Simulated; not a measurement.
Geometry relaxation, with input and output: C2H8O2Si (part 1 of 2)

System: C2H8O2Si.
Method: RKS r2SCAN/6-31G*.

The input holds or restrains some coordinates. It belongs to a series of runs on one base structure; here: pulled along the bonds that form and break, towards end A. Figures and captions count atoms from 1; the log counts them from 0 in places.

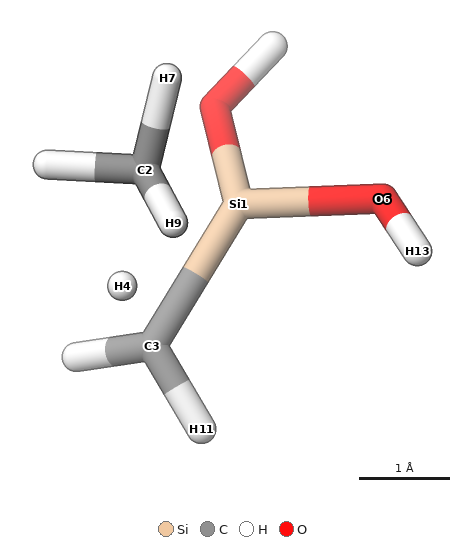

Figure 1. The starting structure (stick view, seen at a tilt; atoms are numbered from 1 in the order of the input). Bond lengths as drawn: C–H 1.08 to 1.11 Å, C–Si 1.87 Å, H–O 0.95 to 0.96 Å and O–Si 1.62 to 1.64 Å.

## Summary

```tsv
quantity	value
outcome	converged under the restraints of the input
total energy	−14174.1418 eV
mean-field energy	−14174.1418 eV
largest force (length of the vector) at the end, held atoms and coordinates included	0.861 eV/Å
hardware	2 threads of Arm Neoverse V1, 24 GiB of memory available, shared host
wall time	40 s (CPU time 79 s)
peak memory	0.16 GiB
```

## Input
```yaml
crystal:
  periodic: [false, false, false]
  atoms:
    - { symbol: Si, position_ang: [-0.5469, -0.2945, -0.5007] }
    - { symbol: C, position_ang: [0.9928, 1.0681, 0.1893] }
    - { symbol: C, position_ang: [-0.4998, -0.7186, 1.3155] }
    - { symbol: H, position_ang: [0.5186, 0.2184, 1.2202] }
    - { symbol: O, position_ang: [-1.802, 0.4203, -1.2252] }
    - { symbol: O, position_ang: [0.0749, -1.2928, -1.6369] }
    - { symbol: H, position_ang: [1.3195, 1.6908, -0.6685] }
    - { symbol: H, position_ang: [0.6462, 1.8254, 0.8928] }
    - { symbol: H, position_ang: [1.934, 0.6052, 0.493] }
    - { symbol: H, position_ang: [-1.331, -0.367, 1.913] }
    - { symbol: H, position_ang: [-0.2693, -1.7392, 1.5974] }
    - { symbol: H, position_ang: [-1.8556, 0.4258, -2.1791] }
    - { symbol: H, position_ang: [0.8187, -1.8419, -1.4109] }
basis:
  gaussian: { orbitals: "6-31G*" }
hamiltonian:
  xc: r2scan
relax:
  f_tol: 0.15
  max_steps: 25
  restrain:
    - { distance: [3, 1], at: 2.37, k: 30.0 }
    - { distance: [0, 1], at: 1.87, k: 30.0 }
    - { distance: [3, 2], at: 1.07, k: 30.0 }
output:
  orbitals: {}
```

Launched with:
```bash
dft run input.yaml --threads 2 --pin off --max-ram 3072MiB --backend cpu --events-out ev --progress --plain --runs-dir out
```

## Log
```
The last accepted step is kept in [file] (removed where the run ends without a failure and the disk answers)
Engine: dft, aarch64-unknown-linux-gnu
Functional definition: r2SCAN
  parameter k0 = 0.174
  parameter k1 = 0.065
  parameter a1 = 4.9479
  exchange = r2scan_x(k0 = k0, k1 = k1, a1 = a1)
  correlation = r2scan_c
1170 factors; their error is unknown
mean field evaluation 1: about -14156.0360 eV, gradient 8.7e1 eV
mean field evaluation 2: about -14140.8950 eV, gradient 1.2e2 eV
mean field evaluation 4: about -14170.7536 eV, gradient 5.5e0 eV
mean field evaluation 8: about -14170.8324 eV, gradient 1.6e-1 eV
mean field evaluation 16: about -14170.7524 eV, gradient 1.5e-4 eV
mean field -14170.75242061 eV, -520.7655461764 hartree, gradient 7.1e-6 eV, S^2 0.000000; 0 other end points of the search recorded, 0 dependent functions left out
the calculation of the forces begins
reference -14170.75242938 eV, -520.7655464986 hartree; 25, 25 occupied and 70, 70 virtual orbitals, 1170 factors
relax step   1: F+E_penalty+E_count = -14170.75242061 eV  Δ(F+E_penalty+E_count) = +0.000e0 eV  max|allowed force component| = 4.038e0 eV/Å  E_restraint = 16.45328293 eV  max|allowed force component, restraints' pulls added| = 2.767e1 eV/Å  Δτ_max = 0.0000 Å  (28 SCF iters, accepted)
  distance H 3 - C 1 = 1.4176 Å
  distance Si 0 - C 1 = 2.1687 Å
  distance H 3 - C 2 = 1.3872 Å
these checks for a lower state are left out or cut short: starts, cluster_reference, orbital_swaps, neighbouring_geometries, increment
1170 factors; their error is unknown
mean field -14172.29032779 eV, -520.8220632230 hartree, gradient 1.2e-5 eV, S^2 0.000000; 0 other end points of the search recorded, 0 dependent functions left out
[... from here on the field's lines of each further geometry are left out, up to the last ...]
relax step   2: F+E_penalty+E_count = -14172.29032779 eV  Δ(F+E_penalty+E_count) = -1.538e0 eV  max|allowed force component| = 3.018e0 eV/Å  E_restraint = 7.47840288 eV  max|allowed force component, restraints' pulls added| = 1.747e1 eV/Å  Δτ_max = 0.1949 Å  (35 SCF iters, accepted)
relax step   3: F+E_penalty+E_count = -14173.07156354 eV  Δ(F+E_penalty+E_count) = -7.812e-1 eV  max|allowed force component| = 3.442e0 eV/Å  E_restraint = 2.38901362 eV  max|allowed force component, restraints' pulls added| = 9.849e0 eV/Å  Δτ_max = 0.1949 Å  (29 SCF iters, accepted)
relax step   4: F+E_penalty+E_count = -14173.67886731 eV  Δ(F+E_penalty+E_count) = -6.073e-1 eV  max|allowed force component| = 2.046e0 eV/Å  E_restraint = 0.33706523 eV  max|allowed force component, restraints' pulls added| = 4.031e0 eV/Å  Δτ_max = 0.1949 Å  (29 SCF iters, accepted)
relax step   5: F+E_penalty+E_count = -14174.08932294 eV  Δ(F+E_penalty+E_count) = -4.105e-1 eV  max|allowed force component| = 5.198e-1 eV/Å  E_restraint = 0.03694088 eV  max|allowed force component, restraints' pulls added| = 1.155e0 eV/Å  Δτ_max = 0.1683 Å  (29 SCF iters, accepted)
relax step   6: F+E_penalty+E_count = -14174.06090065 eV  Δ(F+E_penalty+E_count) = +2.842e-2 eV  max|allowed force component| = 1.042e0 eV/Å  E_restraint = 0.01476703 eV  max|allowed force component, restraints' pulls added| = 1.025e0 eV/Å  Δτ_max = 0.2000 Å  (35 SCF iters, rejected (line search))
relax step   7: F+E_penalty+E_count = -14174.12601173 eV  Δ(F+E_penalty+E_count) = -3.669e-2 eV  max|allowed force component| = 6.708e-1 eV/Å  E_restraint = 0.01942246 eV  max|allowed force component, restraints' pulls added| = 3.574e-1 eV/Å  Δτ_max = 0.1000 Å  (29 SCF iters, accepted)
relax step   8: F+E_penalty+E_count = -14174.13320216 eV  Δ(F+E_penalty+E_count) = -7.190e-3 eV  max|allowed force component| = 8.003e-1 eV/Å  E_restraint = 0.01565495 eV  max|allowed force component, restraints' pulls added| = 6.378e-2 eV/Å  Δτ_max = 0.1000 Å  (30 SCF iters, accepted)
relax step   9: F+E_penalty+E_count = -14174.13558362 eV  Δ(F+E_penalty+E_count) = -2.381e-3 eV  max|allowed force component| = 8.979e-1 eV/Å  E_restraint = 0.01532409 eV  max|allowed force component, restraints' pulls added| = 5.882e-1 eV/Å  Δτ_max = 0.1478 Å  (28 SCF iters, accepted)
the calculation of the forces begins
reference -14174.14176542 eV, -520.8901023007 hartree; 25, 25 occupied and 70, 70 virtual orbitals, 1170 factors
relax step  10: F+E_penalty+E_count = -14174.14175676 eV  Δ(F+E_penalty+E_count) = -6.173e-3 eV  max|allowed force component| = 8.460e-1 eV/Å  E_restraint = 0.01508487 eV  max|allowed force component, restraints' pulls added| = 4.167e-2 eV/Å  Δτ_max = 0.1047 Å  (28 SCF iters, accepted)
  distance H 3 - C 1 = 2.3974 Å
  distance Si 0 - C 1 = 1.8701 Å
  distance H 3 - C 2 = 1.0860 Å
1170 factors; their error is unknown
mean field evaluation 96: about -14174.1417 eV, gradient 2.2e-1 eV
```

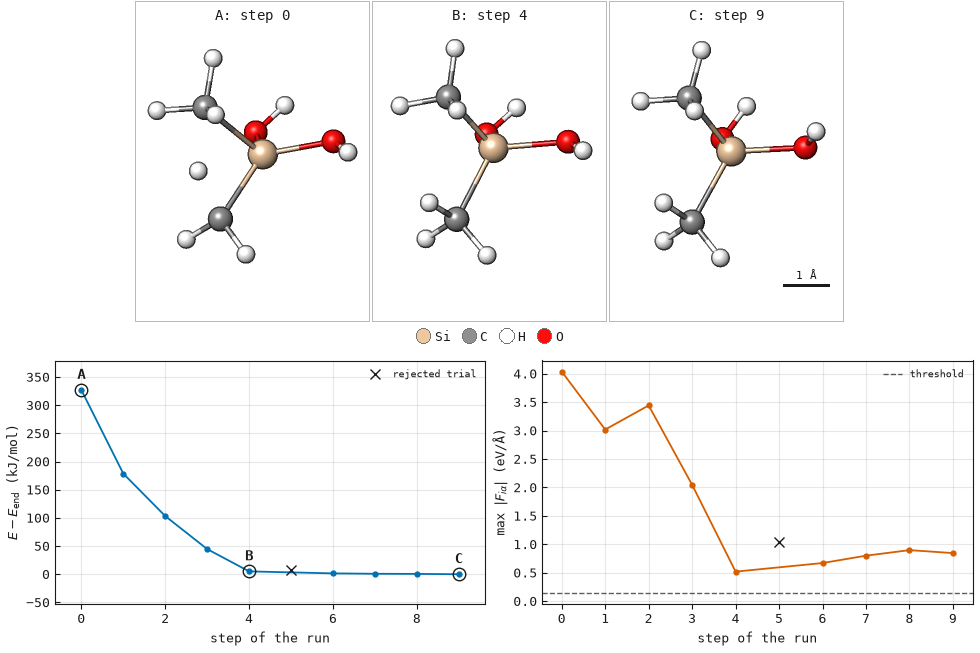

Figure 2. Frames of the restrained relaxation (ball-and-stick view, seen at a tilt) above the curves, on which the letters mark them (the first geometry is step 0 here and step 1 in the log).

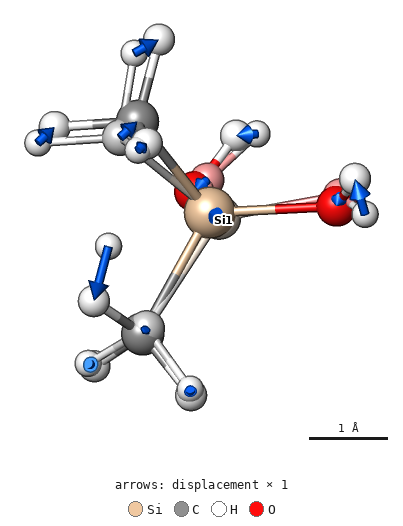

Figure 3. Start (faint) and end (solid) with the displacements as blue arrows, at true length (ball-and-stick view, seen at a tilt). The two geometries are laid on each other by the best rigid fit. The energy falls by 327.0 kJ/mol in 9 geometry steps. The largest force component goes from 4 to 0.85 eV/Å. The line search rejected the trial step at point 5 (counted from 0) and went back. H4 moves most after the best rigid fit: 0.73 Å. Largest moves by element: H 0.73 Å, C 0.32 Å, Si 0.25 Å, O 0.25 Å. Among the contacts that change: C3–H4 1.387 → 1.086 Å, Si1–C2 2.169 → 1.870 Å, Si1–O5 1.616 → 1.659 Å, Si1–O6 1.635 → 1.672 Å. Among the angles that change: C2–Si1–C3 79.3° → 98.6°, C3–Si1–O5 123.8° → 109.4°, Si1–C2–H7 108.4° → 115.9°. (Atoms are counted from 1 in the order of the input.)

```
mean field -14174.14175676 eV, -520.8901019827 hartree, gradient 1.1e-5 eV, S^2 0.000000; 1 other end points of the search recorded, 0 dependent functions left out
the calculation of the forces begins
reference -14174.14176542 eV, -520.8901023007 hartree; 25, 25 occupied and 70, 70 virtual orbitals, 1170 factors
Total energy: -14174.14176542 eV, -520.8901023007 hartree
Atom 0 at    -0.340282    -0.201496    -0.388393 Å, force    -0.012546    -0.007694    -0.042059 eV/Å
Atom 1 at     1.008366     1.066830    -0.124296 Å, force     0.284558     0.413766    -0.653811 eV/Å
Atom 2 at    -0.574970    -0.727943     1.373880 Å, force    -0.355859    -0.291044    -0.175399 eV/Å
Atom 3 at     0.223820    -0.128347     1.800173 Å, force     0.079891    -0.135679     0.846024 eV/Å
Atom 4 at    -1.763979     0.417159    -0.973561 Å, force     0.000895     0.009340     0.004628 eV/Å
Atom 5 at     0.150986    -1.371517    -1.476338 Å, force    -0.020168     0.016152     0.023720 eV/Å
Atom 6 at     1.346988     1.600675    -1.023114 Å, force     0.008956     0.003216     0.012129 eV/Å
Atom 7 at     0.649334     1.825080     0.584436 Å, force    -0.003851    -0.008007    -0.009587 eV/Å
Atom 8 at     1.893098     0.598742     0.330305 Å, force    -0.003654    -0.005196    -0.001202 eV/Å
Atom 9 at    -1.533089    -0.421730     1.806444 Å, force     0.007646     0.008083    -0.003152 eV/Å
Atom 10 at    -0.405546    -1.787352     1.590718 Å, force     0.000631     0.011224    -0.007860 eV/Å
Atom 11 at    -1.762970     0.586787    -1.926059 Å, force    -0.006287    -0.018018     0.009516 eV/Å
Atom 12 at     1.108342    -1.456886    -1.574295 Å, force     0.019788     0.003858    -0.002947 eV/Å
Dipole moment:     0.452921     0.115272    -0.094808 e Å
```

## Trajectory as extended XYZ (Å, eV, eV/Å), 10 frames, from step=1 to step=10
```
13
Properties=species:S:1:pos:R:3:forces:R:3 step=1 energy=-14170.75242
Si   -0.5469   -0.2945   -0.5007    2.8163   1.7308   2.1258
C     0.9928    1.0681    0.1893   -0.2343   1.1859  -4.0379
C    -0.4998   -0.7186    1.3155    1.2481   1.2250  -0.5139
H     0.5186    0.2184    1.2202   -3.2920  -3.9147   2.0464
O    -1.8020    0.4203   -1.2252   -0.9765   0.4464   0.4816
O     0.0749   -1.2928   -1.6369   -0.3810  -0.2215  -0.6454
H     1.3195    1.6908   -0.6685    0.1686   0.2106  -0.0867
H     0.6462    1.8254    0.8928   -0.0697   0.1346   0.3035
H     1.9340    0.6052    0.4930    0.1874  -0.1594   0.2028
H    -1.3310   -0.3670    1.9130   -0.3590   0.2590   0.2928
H    -0.2693   -1.7392    1.5974    0.1905  -0.4296   0.1603
H    -1.8556    0.4258   -2.1791    0.0981  -0.0659  -0.5454
H     0.8187   -1.8419   -1.4109    0.6034  -0.4012   0.2160
13
Properties=species:S:1:pos:R:3:forces:R:3 step=2 energy=-14172.29033
Si   -0.4943   -0.2456   -0.4849    2.2894   1.7793   0.6831
C     0.9982    1.1112    0.0816   -0.8827  -0.8934   0.1629
C    -0.4816   -0.7038    1.3181    0.8350   0.9441  -0.1706
H     0.4322    0.0908    1.3396   -2.3820  -3.0182   1.9292
O    -1.7990    0.4201   -1.2172   -0.5681   0.2547   0.4955
O     0.0729   -1.2902   -1.6318   -0.2628  -0.1926  -0.2264
H     1.3310    1.7108   -0.6924    0.9264   1.6395  -1.9963
H     0.6476    1.8211    0.8820    0.0511  -0.5418  -0.6186
H     1.9256    0.6093    0.4848   -0.7809   0.1581  -0.3939
H    -1.3314   -0.3651    1.9131   -0.0767   0.2168   0.0737
H    -0.2681   -1.7393    1.5969    0.2601  -0.0027   0.0067
H    -1.8545    0.4247   -2.1790    0.1946  -0.1196  -0.0734
H     0.8216   -1.8441   -1.4108    0.3965  -0.2243   0.1280
```
